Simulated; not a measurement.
# Run report: CH8AlN, molecular dynamics (part 1 of 3)

System: CH8AlN.
Method: RKS PBE0-D4/6-31G*.

It belongs to a series of runs on one base structure; here: dynamics from the highest image of the converged band. Figures and captions count atoms from 1; the log counts them from 0 in places.

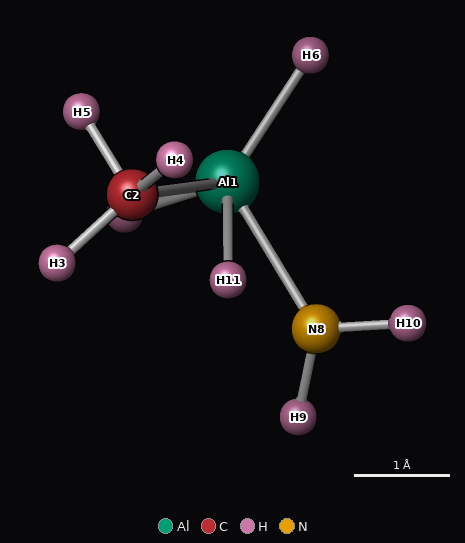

The structure as given in the input (ball-and-stick view, seen at a tilt; atoms are numbered from 1 in the order of the input). Sticks mark near contacts.

**The input**
```yaml
crystal:
  periodic: [false, false, false]
  atoms:
    - { symbol: Al, position_ang: [-0.0126, -0.424514, 0.143132] }
    - { symbol: C, position_ang: [-0.117173, 0.001307, 2.276684] }
    - { symbol: H, position_ang: [-1.043089, -0.008229, 2.862111] }
    - { symbol: H, position_ang: [0.739278, -0.114129, 2.949636] }
    - { symbol: H, position_ang: [-0.039519, 1.034959, 1.890252] }
    - { symbol: H, position_ang: [1.460801, -0.046845, -0.334539] }
    - { symbol: H, position_ang: [-1.341931, 0.155846, -0.518745] }
    - { symbol: "N", position_ang: [-0.185945, -2.241064, 0.751351] }
    - { symbol: H, position_ang: [-1.050512, -2.75882, 0.631422] }
    - { symbol: H, position_ang: [0.602162, -2.880279, 0.740556] }
    - { symbol: H, position_ang: [-0.181071, -1.306332, 1.73004] }
basis:
  gaussian: { orbitals: "6-31G*" }
hamiltonian:
  xc: pbe0
  dispersion: d4
md:
  timestep: 0.5
  n_steps: 200
  ensemble: nve
  temperature: 100.0
  initial_velocities: maxwell_boltzmann
  seed: 7326
```

Command:
```bash
dft run input.yaml --threads 1 --pin off --max-ram 2048MiB --backend cpu --events-out ev --progress --plain --runs-dir out
```

**What the program printed**
```
Engine: dft, aarch64-unknown-linux-gnu
Functional definition: PBE0
  parameter a = 0.25
  parameter kappa = 0.804
  parameter beta = 0.06672455060314922
  exchange = (1 - a)*pbe_x(kappa = kappa, mu = beta*pi^2/3) + a*exact_x
  correlation = pbe_c(beta = beta)
766 factors; integrals over basis functions are off by at most 6.0e-4 eV
mean field evaluation 1: about -9240.1861 eV, gradient 5.6e1 eV
mean field evaluation 2: about -9236.6101 eV, gradient 6.7e1 eV
mean field evaluation 4: about -9246.6474 eV, gradient 2.9e0 eV
mean field evaluation 8: about -9246.6747 eV, gradient 5.0e-2 eV
mean field -9246.67472595 eV, -339.8090285573 hartree, gradient 8.3e-6 eV, S^2 0.000000; 0 other end points of the search recorded, 0 dependent functions left out
the calculation of the forces begins
reference -9246.67475792 eV, -339.8090297321 hartree; 17, 17 occupied and 48, 48 virtual orbitals, 766 factors
md step     0: t =     0.00 fs  T =   100.0 K  F+E_penalty+E_count = -9246.81378009 eV  E_kin = 0.116334 eV  conserved = -9246.69744609 eV  (24 SCF iters)
these checks for a lower state are left out or cut short: starts, cluster_reference, orbital_swaps, neighbouring_geometries, increment
766 factors; integrals over basis functions are off by at most 6.0e-4 eV
mean field evaluation 16: about -9246.6611 eV, gradient 6.4e-1 eV
mean field -9246.67086131 eV, -339.8088865346 hartree, gradient 7.5e-5 eV, S^2 0.000000; 0 other end points of the search recorded, 0 dependent functions left out
the calculation of the forces begins
reference -9246.67089327 eV, -339.8088877092 hartree; 17, 17 occupied and 48, 48 virtual orbitals, 766 factors
md step     1: t =     0.50 fs  T =    96.7 K  F+E_penalty+E_count = -9246.80987645 eV  E_kin = 0.112532 eV  conserved = -9246.69734454 eV  (24 SCF iters)
[... from here on the SCF iterations and repeated set-up lines of each step are left out, up to the last step ...]
md step     2: t =     1.00 fs  T =    88.2 K  F+E_penalty+E_count = -9246.79973464 eV  E_kin = 0.102642 eV  conserved = -9246.69709240 eV  (22 SCF iters)
md step     3: t =     1.50 fs  T =    77.8 K  F+E_penalty+E_count = -9246.78727388 eV  E_kin = 0.090473 eV  conserved = -9246.69680097 eV  (22 SCF iters)
md step     4: t =     2.00 fs  T =    69.2 K  F+E_penalty+E_count = -9246.77703948 eV  E_kin = 0.080449 eV  conserved = -9246.69659075 eV  (22 SCF iters)
md step     5: t =     2.50 fs  T =    65.1 K  F+E_penalty+E_count = -9246.77232282 eV  E_kin = 0.075781 eV  conserved = -9246.69654183 eV  (22 SCF iters)
md step     6: t =     3.00 fs  T =    66.4 K  F+E_penalty+E_count = -9246.77390360 eV  E_kin = 0.077240 eV  conserved = -9246.69666367 eV  (22 SCF iters)
md step     7: t =     3.50 fs  T =    71.3 K  F+E_penalty+E_count = -9246.77989062 eV  E_kin = 0.082993 eV  conserved = -9246.69689713 eV  (21 SCF iters)
md step     8: t =     4.00 fs  T =    76.9 K  F+E_penalty+E_count = -9246.78663970 eV  E_kin = 0.089496 eV  conserved = -9246.69714368 eV  (22 SCF iters)
md step     9: t =     4.50 fs  T =    79.9 K  F+E_penalty+E_count = -9246.79030491 eV  E_kin = 0.093002 eV  conserved = -9246.69730271 eV  (25 SCF iters)
md step    10: t =     5.00 fs  T =    78.3 K  F+E_penalty+E_count = -9246.78843025 eV  E_kin = 0.091126 eV  conserved = -9246.69730424 eV  (25 SCF iters)
md step    11: t =     5.50 fs  T =    72.1 K  F+E_penalty+E_count = -9246.78104261 eV  E_kin = 0.083906 eV  conserved = -9246.69713632 eV  (25 SCF iters)
md step    12: t =     6.00 fs  T =    63.6 K  F+E_penalty+E_count = -9246.77080516 eV  E_kin = 0.073943 eV  conserved = -9246.69686266 eV  (23 SCF iters)
md step    13: t =     6.50 fs  T =    56.2 K  F+E_penalty+E_count = -9246.76198681 eV  E_kin = 0.065377 eV  conserved = -9246.69661000 eV  (23 SCF iters)
md step    14: t =     7.00 fs  T =    53.3 K  F+E_penalty+E_count = -9246.75849355 eV  E_kin = 0.061985 eV  conserved = -9246.69650839 eV  (22 SCF iters)
md step    15: t =     7.50 fs  T =    56.1 K  F+E_penalty+E_count = -9246.76188941 eV  E_kin = 0.065278 eV  conserved = -9246.69661116 eV  (21 SCF iters)
md step    16: t =     8.00 fs  T =    63.4 K  F+E_penalty+E_count = -9246.77059560 eV  E_kin = 0.073739 eV  conserved = -9246.69685702 eV  (23 SCF iters)
md step    17: t =     8.50 fs  T =    72.0 K  F+E_penalty+E_count = -9246.78081931 eV  E_kin = 0.083710 eV  conserved = -9246.69710934 eV  (22 SCF iters)
md step    18: t =     9.00 fs  T =    78.6 K  F+E_penalty+E_count = -9246.78863443 eV  E_kin = 0.091396 eV  conserved = -9246.69723862 eV  (24 SCF iters)
md step    19: t =     9.50 fs  T =    81.5 K  F+E_penalty+E_count = -9246.79198515 eV  E_kin = 0.094799 eV  conserved = -9246.69718626 eV  (24 SCF iters)
md step    20: t =    10.00 fs  T =    81.4 K  F+E_penalty+E_count = -9246.79162386 eV  E_kin = 0.094643 eV  conserved = -9246.69698068 eV  (25 SCF iters)
md step    21: t =    10.50 fs  T =    80.8 K  F+E_penalty+E_count = -9246.79070463 eV  E_kin = 0.093992 eV  conserved = -9246.69671243 eV  (24 SCF iters)
md step    22: t =    11.00 fs  T =    83.3 K  F+E_penalty+E_count = -9246.79339614 eV  E_kin = 0.096908 eV  conserved = -9246.69648831 eV  (24 SCF iters)
md step    23: t =    11.50 fs  T =    91.8 K  F+E_penalty+E_count = -9246.80322954 eV  E_kin = 0.106845 eV  conserved = -9246.69638412 eV  (24 SCF iters)
md step    24: t =    12.00 fs  T =   107.9 K  F+E_penalty+E_count = -9246.82191753 eV  E_kin = 0.125499 eV  conserved = -9246.69641832 eV  (24 SCF iters)
md step    25: t =    12.50 fs  T =   131.1 K  F+E_penalty+E_count = -9246.84905937 eV  E_kin = 0.152500 eV  conserved = -9246.69655931 eV  (24 SCF iters)
md step    26: t =    13.00 fs  T =   159.8 K  F+E_penalty+E_count = -9246.88264256 eV  E_kin = 0.185887 eV  conserved = -9246.69675538 eV  (24 SCF iters)
md step    27: t =    13.50 fs  T =   191.6 K  F+E_penalty+E_count = -9246.91989562 eV  E_kin = 0.222930 eV  conserved = -9246.69696544 eV  (24 SCF iters)
md step    28: t =    14.00 fs  T =   224.2 K  F+E_penalty+E_count = -9246.95801840 eV  E_kin = 0.260845 eV  conserved = -9246.69717357 eV  (24 SCF iters)
md step    29: t =    14.50 fs  T =   255.4 K  F+E_penalty+E_count = -9246.99453048 eV  E_kin = 0.297144 eV  conserved = -9246.69738670 eV  (23 SCF iters)
md step    30: t =    15.00 fs  T =   283.4 K  F+E_penalty+E_count = -9247.02724774 eV  E_kin = 0.329637 eV  conserved = -9246.69761035 eV  (24 SCF iters)
md step    31: t =    15.50 fs  T =   306.4 K  F+E_penalty+E_count = -9247.05423159 eV  E_kin = 0.356432 eV  conserved = -9246.69779966 eV  (24 SCF iters)
md step    32: t =    16.00 fs  T =   323.7 K  F+E_penalty+E_count = -9247.07441423 eV  E_kin = 0.376600 eV  conserved = -9246.69781443 eV  (24 SCF iters)
md step    33: t =    16.50 fs  T =   336.9 K  F+E_penalty+E_count = -9247.08943662 eV  E_kin = 0.391950 eV  conserved = -9246.69748710 eV  (24 SCF iters, 3 dispersion substeps)
md step    34: t =    17.00 fs  T =   351.4 K  F+E_penalty+E_count = -9247.10562738 eV  E_kin = 0.408769 eV  conserved = -9246.69685831 eV  (24 SCF iters, 3 dispersion substeps)
md step    35: t =    17.50 fs  T =   375.2 K  F+E_penalty+E_count = -9247.13286096 eV  E_kin = 0.436498 eV  conserved = -9246.69636290 eV  (24 SCF iters, 3 dispersion substeps)
md step    36: t =    18.00 fs  T =   414.1 K  F+E_penalty+E_count = -9247.17822647 eV  E_kin = 0.481694 eV  conserved = -9246.69653216 eV  (24 SCF iters, 3 dispersion substeps)
md step    37: t =    18.50 fs  T =   465.5 K  F+E_penalty+E_count = -9247.23886802 eV  E_kin = 0.541485 eV  conserved = -9246.69738334 eV  (23 SCF iters, 3 dispersion substeps)
md step    38: t =    19.00 fs  T =   519.0 K  F+E_penalty+E_count = -9247.30207376 eV  E_kin = 0.603746 eV  conserved = -9246.69832776 eV  (24 SCF iters, 3 dispersion substeps)
md step    39: t =    19.50 fs  T =   562.9 K  F+E_penalty+E_count = -9247.35367199 eV  E_kin = 0.654901 eV  conserved = -9246.69877130 eV  (24 SCF iters, 3 dispersion substeps)
md step    40: t =    20.00 fs  T =   591.5 K  F+E_penalty+E_count = -9247.38665530 eV  E_kin = 0.688062 eV  conserved = -9246.69859367 eV  (24 SCF iters, 3 dispersion substeps)
md step    41: t =    20.50 fs  T =   606.2 K  F+E_penalty+E_count = -9247.40327489 eV  E_kin = 0.705220 eV  conserved = -9246.69805447 eV  (23 SCF iters, 3 dispersion substeps)
md step    42: t =    21.00 fs  T =   613.8 K  F+E_penalty+E_count = -9247.41153207 eV  E_kin = 0.714069 eV  conserved = -9246.69746272 eV  (24 SCF iters, 3 dispersion substeps)
md step    43: t =    21.50 fs  T =   622.0 K  F+E_penalty+E_count = -9247.42061153 eV  E_kin = 0.723616 eV  conserved = -9246.69699537 eV  (24 SCF iters, 3 dispersion substeps)
md step    44: t =    22.00 fs  T =   637.3 K  F+E_penalty+E_count = -9247.43805236 eV  E_kin = 0.741350 eV  conserved = -9246.69670246 eV  (24 SCF iters, 3 dispersion substeps)
md step    45: t =    22.50 fs  T =   663.8 K  F+E_penalty+E_count = -9247.46878167 eV  E_kin = 0.772200 eV  conserved = -9246.69658130 eV  (24 SCF iters, 3 dispersion substeps)
md step    46: t =    23.00 fs  T =   703.5 K  F+E_penalty+E_count = -9247.51500458 eV  E_kin = 0.818372 eV  conserved = -9246.69663302 eV  (24 SCF iters, 3 dispersion substeps)
md step    47: t =    23.50 fs  T =   755.8 K  F+E_penalty+E_count = -9247.57611043 eV  E_kin = 0.879228 eV  conserved = -9246.69688247 eV  (24 SCF iters, 3 dispersion substeps)
md step    48: t =    24.00 fs  T =   817.4 K  F+E_penalty+E_count = -9247.64828960 eV  E_kin = 0.950923 eV  conserved = -9246.69736709 eV  (23 SCF iters, 3 dispersion substeps)
md step    49: t =    24.50 fs  T =   881.9 K  F+E_penalty+E_count = -9247.72406195 eV  E_kin = 1.025974 eV  conserved = -9246.69808831 eV  (23 SCF iters, 3 dispersion substeps)
md step    50: t =    25.00 fs  T =   940.0 K  F+E_penalty+E_count = -9247.79249529 eV  E_kin = 1.093577 eV  conserved = -9246.69891791 eV  (23 SCF iters, 3 dispersion substeps)
md step    51: t =    25.50 fs  T =   981.6 K  F+E_penalty+E_count = -9247.84148083 eV  E_kin = 1.141972 eV  conserved = -9246.69950919 eV  (23 SCF iters, 3 dispersion substeps)
md step    52: t =    26.00 fs  T =  1000.4 K  F+E_penalty+E_count = -9247.86315443 eV  E_kin = 1.163782 eV  conserved = -9246.69937235 eV  (23 SCF iters, 3 dispersion substeps)
md step    53: t =    26.50 fs  T =   999.4 K  F+E_penalty+E_count = -9247.86090349 eV  E_kin = 1.162609 eV  conserved = -9246.69829447 eV  (22 SCF iters, 3 dispersion substeps)
md step    54: t =    27.00 fs  T =   992.7 K  F+E_penalty+E_count = -9247.85166494 eV  E_kin = 1.154795 eV  conserved = -9246.69686987 eV  (22 SCF iters, 3 dispersion substeps)
md step    55: t =    27.50 fs  T =   997.4 K  F+E_penalty+E_count = -9247.85659269 eV  E_kin = 1.160310 eV  conserved = -9246.69628222 eV  (22 SCF iters, 3 dispersion substeps)
md step    56: t =    28.00 fs  T =  1020.3 K  F+E_penalty+E_count = -9247.88409821 eV  E_kin = 1.187006 eV  conserved = -9246.69709190 eV  (22 SCF iters, 3 dispersion substeps)
md step    57: t =    28.50 fs  T =  1051.7 K  F+E_penalty+E_count = -9247.92206574 eV  E_kin = 1.223520 eV  conserved = -9246.69854620 eV  (22 SCF iters, 3 dispersion substeps)
md step    58: t =    29.00 fs  T =  1073.6 K  F+E_penalty+E_count = -9247.94841400 eV  E_kin = 1.248933 eV  conserved = -9246.69948064 eV  (23 SCF iters, 3 dispersion substeps)
md step    59: t =    29.50 fs  T =  1073.2 K  F+E_penalty+E_count = -9247.94797906 eV  E_kin = 1.248533 eV  conserved = -9246.69944618 eV  (23 SCF iters, 3 dispersion substeps)
md step    60: t =    30.00 fs  T =  1049.7 K  F+E_penalty+E_count = -9247.91988585 eV  E_kin = 1.221132 eV  conserved = -9246.69875396 eV  (23 SCF iters, 3 dispersion substeps)
md step    61: t =    30.50 fs  T =  1010.7 K  F+E_penalty+E_count = -9247.87374711 eV  E_kin = 1.175840 eV  conserved = -9246.69790715 eV  (23 SCF iters, 3 dispersion substeps)
md step    62: t =    31.00 fs  T =   967.1 K  F+E_penalty+E_count = -9247.82233110 eV  E_kin = 1.125111 eV  conserved = -9246.69721992 eV  (23 SCF iters, 3 dispersion substeps)
md step    63: t =    31.50 fs  T =   928.1 K  F+E_penalty+E_count = -9247.77651195 eV  E_kin = 1.079728 eV  conserved = -9246.69678440 eV  (23 SCF iters, 3 dispersion substeps)
md step    64: t =    32.00 fs  T =   899.9 K  F+E_penalty+E_count = -9247.74345888 eV  E_kin = 1.046875 eV  conserved = -9246.69658437 eV  (23 SCF iters, 3 dispersion substeps)
md step    65: t =    32.50 fs  T =   885.4 K  F+E_penalty+E_count = -9247.72658577 eV  E_kin = 1.029988 eV  conserved = -9246.69659817 eV  (23 SCF iters, 3 dispersion substeps)
md step    66: t =    33.00 fs  T =   884.4 K  F+E_penalty+E_count = -9247.72575071 eV  E_kin = 1.028911 eV  conserved = -9246.69683964 eV  (24 SCF iters, 3 dispersion substeps)
md step    67: t =    33.50 fs  T =   893.8 K  F+E_penalty+E_count = -9247.73707670 eV  E_kin = 1.039740 eV  conserved = -9246.69733699 eV  (24 SCF iters, 3 dispersion substeps)
md step    68: t =    34.00 fs  T =   906.6 K  F+E_penalty+E_count = -9247.75269248 eV  E_kin = 1.054629 eV  conserved = -9246.69806312 eV  (24 SCF iters, 3 dispersion substeps)
md step    69: t =    34.50 fs  T =   913.4 K  F+E_penalty+E_count = -9247.76143969 eV  E_kin = 1.062603 eV  conserved = -9246.69883634 eV  (24 SCF iters, 3 dispersion substeps)
md step    70: t =    35.00 fs  T =   904.9 K  F+E_penalty+E_count = -9247.75194054 eV  E_kin = 1.052671 eV  conserved = -9246.69926964 eV  (24 SCF iters, 3 dispersion substeps)
md step    71: t =    35.50 fs  T =   876.4 K  F+E_penalty+E_count = -9247.71850326 eV  E_kin = 1.019574 eV  conserved = -9246.69892924 eV  (24 SCF iters, 3 dispersion substeps)
md step    72: t =    36.00 fs  T =   833.3 K  F+E_penalty+E_count = -9247.66715741 eV  E_kin = 0.969364 eV  conserved = -9246.69779374 eV  (24 SCF iters, 3 dispersion substeps)
md step    73: t =    36.50 fs  T =   789.6 K  F+E_penalty+E_count = -9247.61522147 eV  E_kin = 0.918607 eV  conserved = -9246.69661468 eV  (24 SCF iters, 3 dispersion substeps)
md step    74: t =    37.00 fs  T =   759.5 K  F+E_penalty+E_count = -9247.58002396 eV  E_kin = 0.883607 eV  conserved = -9246.69641720 eV  (24 SCF iters, 3 dispersion substeps)
md step    75: t =    37.50 fs  T =   745.3 K  F+E_penalty+E_count = -9247.56443030 eV  E_kin = 0.867065 eV  conserved = -9246.69736485 eV  (24 SCF iters, 3 dispersion substeps)
md step    76: t =    38.00 fs  T =   735.8 K  F+E_penalty+E_count = -9247.55458285 eV  E_kin = 0.856032 eV  conserved = -9246.69855100 eV  (23 SCF iters, 3 dispersion substeps)
md step    77: t =    38.50 fs  T =   716.5 K  F+E_penalty+E_count = -9247.53256874 eV  E_kin = 0.833503 eV  conserved = -9246.69906569 eV  (24 SCF iters, 3 dispersion substeps)
md step    78: t =    39.00 fs  T =   679.9 K  F+E_penalty+E_count = -9247.48972349 eV  E_kin = 0.790946 eV  conserved = -9246.69877773 eV  (24 SCF iters, 3 dispersion substeps)
md step    79: t =    39.50 fs  T =   628.6 K  F+E_penalty+E_count = -9247.42931780 eV  E_kin = 0.731228 eV  conserved = -9246.69809001 eV  (24 SCF iters, 3 dispersion substeps)
md step    80: t =    40.00 fs  T =   570.6 K  F+E_penalty+E_count = -9247.36119694 eV  E_kin = 0.663805 eV  conserved = -9246.69739216 eV  (24 SCF iters, 3 dispersion substeps)
md step    81: t =    40.50 fs  T =   515.0 K  F+E_penalty+E_count = -9247.29597213 eV  E_kin = 0.599128 eV  conserved = -9246.69684447 eV  (24 SCF iters, 3 dispersion substeps)
md step    82: t =    41.00 fs  T =   469.2 K  F+E_penalty+E_count = -9247.24227197 eV  E_kin = 0.545809 eV  conserved = -9246.69646249 eV  (24 SCF iters, 3 dispersion substeps)
md step    83: t =    41.50 fs  T =   438.3 K  F+E_penalty+E_count = -9247.20618726 eV  E_kin = 0.509940 eV  conserved = -9246.69624768 eV  (24 SCF iters, 3 dispersion substeps)
md step    84: t =    42.00 fs  T =   425.4 K  F+E_penalty+E_count = -9247.19107615 eV  E_kin = 0.494832 eV  conserved = -9246.69624376 eV  (24 SCF iters, 3 dispersion substeps)
md step    85: t =    42.50 fs  T =   430.1 K  F+E_penalty+E_count = -9247.19687112 eV  E_kin = 0.500351 eV  conserved = -9246.69651965 eV  (24 SCF iters, 3 dispersion substeps)
md step    86: t =    43.00 fs  T =   448.7 K  F+E_penalty+E_count = -9247.21910285 eV  E_kin = 0.521987 eV  conserved = -9246.69711571 eV  (24 SCF iters, 3 dispersion substeps)
md step    87: t =    43.50 fs  T =   473.2 K  F+E_penalty+E_count = -9247.24848430 eV  E_kin = 0.550521 eV  conserved = -9246.69796352 eV  (24 SCF iters, 3 dispersion substeps)
md step    88: t =    44.00 fs  T =   493.0 K  F+E_penalty+E_count = -9247.27228393 eV  E_kin = 0.573486 eV  conserved = -9246.69879810 eV  (24 SCF iters, 3 dispersion substeps)
md step    89: t =    44.50 fs  T =   498.2 K  F+E_penalty+E_count = -9247.27867357 eV  E_kin = 0.579522 eV  conserved = -9246.69915199 eV  (24 SCF iters, 3 dispersion substeps)
md step    90: t =    45.00 fs  T =   485.8 K  F+E_penalty+E_count = -9247.26378333 eV  E_kin = 0.565186 eV  conserved = -9246.69859729 eV  (24 SCF iters, 3 dispersion substeps)
md step    91: t =    45.50 fs  T =   464.4 K  F+E_penalty+E_count = -9247.23749869 eV  E_kin = 0.540236 eV  conserved = -9246.69726241 eV  (24 SCF iters, 3 dispersion substeps)
md step    92: t =    46.00 fs  T =   450.9 K  F+E_penalty+E_count = -9247.22065287 eV  E_kin = 0.524557 eV  conserved = -9246.69609549 eV  (24 SCF iters, 3 dispersion substeps)
md step    93: t =    46.50 fs  T =   459.6 K  F+E_penalty+E_count = -9247.23079252 eV  E_kin = 0.534664 eV  conserved = -9246.69612820 eV  (24 SCF iters, 3 dispersion substeps)
md step    94: t =    47.00 fs  T =   490.1 K  F+E_penalty+E_count = -9247.26746022 eV  E_kin = 0.570145 eV  conserved = -9246.69731533 eV  (24 SCF iters, 3 dispersion substeps)
md step    95: t =    47.50 fs  T =   527.9 K  F+E_penalty+E_count = -9247.31277659 eV  E_kin = 0.614167 eV  conserved = -9246.69860952 eV  (24 SCF iters, 3 dispersion substeps)
md step    96: t =    48.00 fs  T =   556.3 K  F+E_penalty+E_count = -9247.34632986 eV  E_kin = 0.647170 eV  conserved = -9246.69915983 eV  (24 SCF iters, 3 dispersion substeps)
md step    97: t =    48.50 fs  T =   566.6 K  F+E_penalty+E_count = -9247.35806484 eV  E_kin = 0.659136 eV  conserved = -9246.69892840 eV  (24 SCF iters, 3 dispersion substeps)
md step    98: t =    49.00 fs  T =   560.0 K  F+E_penalty+E_count = -9247.34984276 eV  E_kin = 0.651528 eV  conserved = -9246.69831434 eV  (23 SCF iters, 3 dispersion substeps)
md step    99: t =    49.50 fs  T =   543.6 K  F+E_penalty+E_count = -9247.33008060 eV  E_kin = 0.632429 eV  conserved = -9246.69765144 eV  (23 SCF iters, 3 dispersion substeps)
md step   100: t =    50.00 fs  T =   525.7 K  F+E_penalty+E_count = -9247.30864616 eV  E_kin = 0.611569 eV  conserved = -9246.69707698 eV  (24 SCF iters, 3 dispersion substeps)
md step   101: t =    50.50 fs  T =   513.8 K  F+E_penalty+E_count = -9247.29439584 eV  E_kin = 0.597761 eV  conserved = -9246.69663516 eV  (24 SCF iters, 3 dispersion substeps)
md step   102: t =    51.00 fs  T =   513.9 K  F+E_penalty+E_count = -9247.29418265 eV  E_kin = 0.597806 eV  conserved = -9246.69637702 eV  (24 SCF iters, 3 dispersion substeps)
md step   103: t =    51.50 fs  T =   529.1 K  F+E_penalty+E_count = -9247.31192894 eV  E_kin = 0.615551 eV  conserved = -9246.69637824 eV  (24 SCF iters, 3 dispersion substeps)
md step   104: t =    52.00 fs  T =   559.4 K  F+E_penalty+E_count = -9247.34745143 eV  E_kin = 0.650747 eV  conserved = -9246.69670484 eV  (24 SCF iters, 3 dispersion substeps)
```

Run time: the PBE0-D4/6-31G* dynamics run behind this (11 atoms in its input) took 8.1 min on one thread of Arm Neoverse V1, with a peak memory of 0.12 GiB. The host was shared, so the time is rough. The program was a development build.
